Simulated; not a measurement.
**Geometry relaxation of AlB$_{2}$H$_{5}$O**

The run: geometry relaxation of AlB$_{2}$H$_{5}$O. Method and program: RKS BHLYP-D4/def2-SVP.

It belongs to a series of runs on one base structure; here: end point A relaxed.

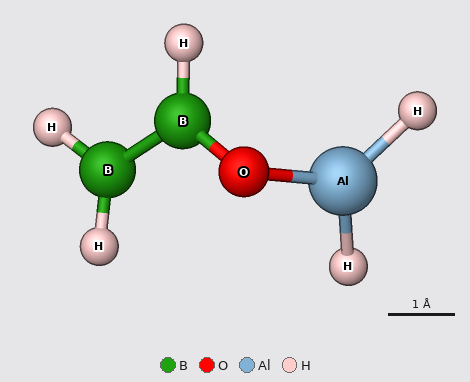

Figure 1. The input geometry (ball-and-stick view, seen at a tilt). Sticks mark near contacts. Bond lengths as drawn: Al–H 1.57 to 1.67 Å, Al–O 1.80 Å, B–B 1.60 Å, B–H 1.19 to 1.24 Å and B–O 1.44 Å.

What the run reported

```tsv
quantity	value
outcome	refused by the program
hardware	1 thread of Arm Neoverse V2, 24 GiB of memory available, shared host
```

Diagnosis

The program refused the input: “YAML parse error: error: line 16 column 7: hamiltonian.xc: unknown variant `bhlyp`, expected one of `lda`, `lda-pw`, `pw92`, `pbe`, `pbesol`, `rpbe`, `revpbe`, `blyp`, `pbe0`, `revpbe0`, `b3lyp`, `b3lyp5`, `hse06`, `wpbeh`, `hiss`, `lc_wpbe`, `cam_b3lyp`, `hf`, `r2scan`, `r2scanh`, `r2scan0`, `r2scan50` --> …”

Input file
```yaml
crystal:
  periodic: [false, false, false]
  atoms:
    - { symbol: B, position_ang: [-0.9214, 1.4995, 0.0964] }
    - { symbol: B, position_ang: [0.4759, 0.7801, -0.1974] }
    - { symbol: O, position_ang: [0.9957, -0.1511, 0.771] }
    - { symbol: Al, position_ang: [0.6305, -1.8223, 0.1967] }
    - { symbol: H, position_ang: [-1.3768, 2.3318, -0.7052] }
    - { symbol: H, position_ang: [-1.5957, 1.3003, 1.0507] }
    - { symbol: H, position_ang: [1.1474, 1.0907, -1.1376] }
    - { symbol: H, position_ang: [1.5584, -2.6156, -0.7972] }
    - { symbol: H, position_ang: [-0.8255, -2.4597, 0.7056] }
basis:
  gaussian: { orbitals: def2-SVP }
hamiltonian:
  xc: bhlyp
  dispersion: d4
relax:
  f_tol: 0.015
  max_steps: 40
```

Launch command:
```bash
dft run input.yaml --threads 1 --pin off --max-ram 2048MiB --backend cpu --events-out ev --progress --plain --runs-dir out
```

What the program printed
```
Error: YAML parse error: error: line 16 column 7: hamiltonian.xc: unknown variant `bhlyp`, expected one of `lda`, `lda-pw`, `pw92`, `pbe`, `pbesol`, `rpbe`, `revpbe`, `blyp`, `pbe0`, `revpbe0`, `b3lyp`, `b3lyp5`, `hse06`, `wpbeh`, `hiss`, `lc_wpbe`, `cam_b3lyp`, `hf`, `r2scan`, `r2scanh`, `r2scan0`, `r2scan50`
  --> <input>:16:7
   |
14 |   gaussian: { orbitals: def2-SVP }
15 | hamiltonian:
16 |   xc: bhlyp
   |       ^ hamiltonian.xc: unknown variant `bhlyp`, expected one of `lda`, `lda-pw`, `pw92`, `pbe`, `pbesol`, `rpbe`, `revpbe`, `blyp`, `pbe0`, `revpbe0`, `b3lyp`, `b3lyp5`, `hse06`, `wpbeh`, `hiss`, `lc_wpbe`, `cam_b3lyp`, `hf`, `r2scan`, `r2scanh`, `r2scan0`, `r2scan50`
17 |   dispersion: d4
18 | relax:
   |
```

Time and hardware: the BHLYP-D4/def2-SVP relaxation behind this (9 atoms in its input) lasted 0.01 s of wall time on one thread of Arm Neoverse V2. The machine was shared, and the program was a development build.
